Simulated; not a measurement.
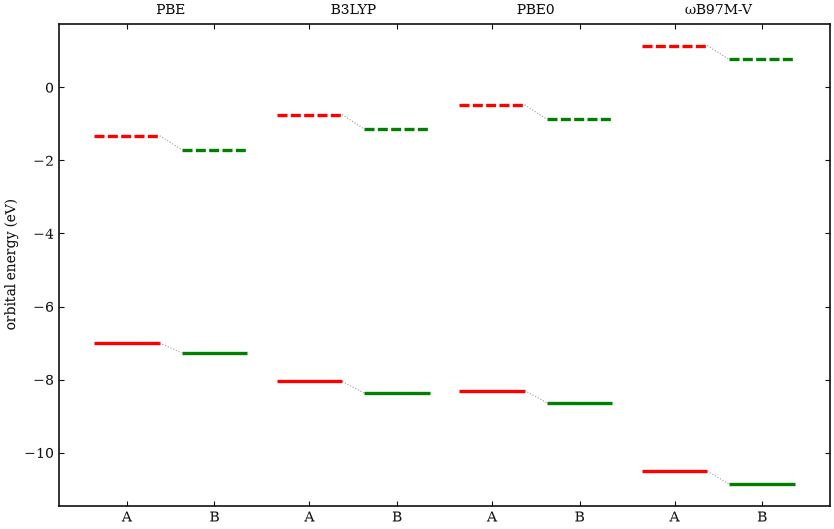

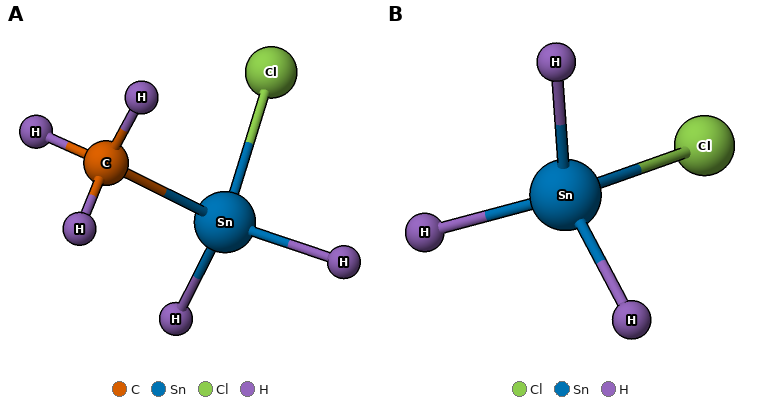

One change: A, CH₅ClSn (SMILES [CH3][SnH2][Cl]), becomes B, SnH₃Cl (SMILES [Cl][SnH3]). CH₃ on Sn is replaced by H. HOMO (solid) and LUMO (dashed) computed in def2-TZVPP at PBE0-D4/def2-TZVP geometries, both minima by their frequencies, gas phase. Empty levels above zero depend strongly on the basis.

### What does the change do to HOMO and LUMO?

PBE: the HOMO falls by 0.27 eV, the LUMO falls by 0.38 eV, and the separation goes from 5.67 to 5.57 eV. B3LYP: the HOMO falls by 0.32 eV, the LUMO falls by 0.40 eV, and the separation goes from 7.31 to 7.23 eV. PBE0: the HOMO falls by 0.32 eV, the LUMO falls by 0.40 eV, and the separation goes from 7.83 to 7.76 eV. ωB97M-V: the HOMO falls by 0.36 eV, the LUMO falls by 0.38 eV, and the separation goes from 11.65 to 11.63 eV.

### Do the functionals agree on the effect?

They agree on the direction for both levels; the HOMO shift lies between −0.36 and −0.27 eV and the LUMO shift between −0.40 and −0.38 eV, while the separations themselves differ by up to 6.1 eV between functionals.

Caveats: core potentials past krypton; spin-orbit coupling is left out, and with Sn it can shift these values.
